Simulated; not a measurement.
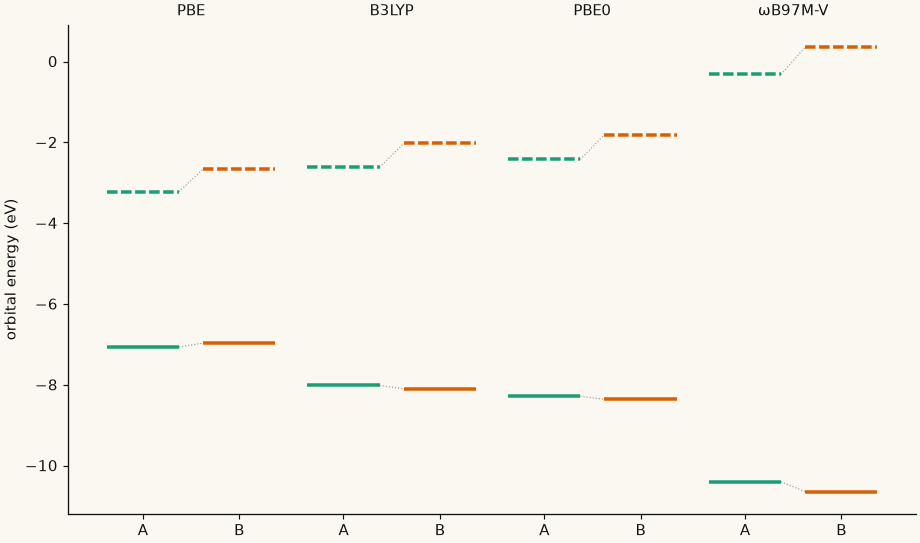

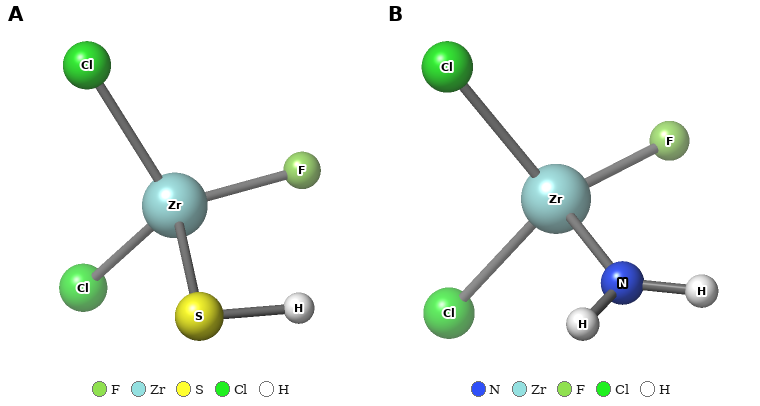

One change: A, ZrHSCl₂F (SMILES [F][Zr]([SH])([Cl])[Cl]), becomes B, ZrNH₂Cl₂F (SMILES [NH2][Zr]([F])([Cl])[Cl]). SH on Zr is replaced by NH₂. HOMO (solid) and LUMO (dashed) computed in def2-TZVPP at PBE0-D4/def2-TZVP geometries, both minima by their frequencies, gas phase. Empty levels above zero depend strongly on the basis.

What does the change do to HOMO and LUMO?

PBE: the HOMO rises by 0.10 eV, the LUMO rises by 0.56 eV, and the separation goes from 3.84 to 4.30 eV. B3LYP: the HOMO falls by 0.08 eV, the LUMO rises by 0.59 eV, and the separation goes from 5.40 to 6.07 eV. PBE0: the HOMO falls by 0.08 eV, the LUMO rises by 0.61 eV, and the separation goes from 5.86 to 6.55 eV. ωB97M-V: the HOMO falls by 0.24 eV, the LUMO rises by 0.67 eV, and the separation goes from 10.08 to 11.00 eV.

Do the functionals agree on the effect?

Not on every direction; the HOMO shift lies between −0.24 and 0.10 eV and the LUMO shift between 0.56 and 0.67 eV, while the separations themselves differ by up to 6.7 eV between functionals.

Caveats: core potentials past krypton.
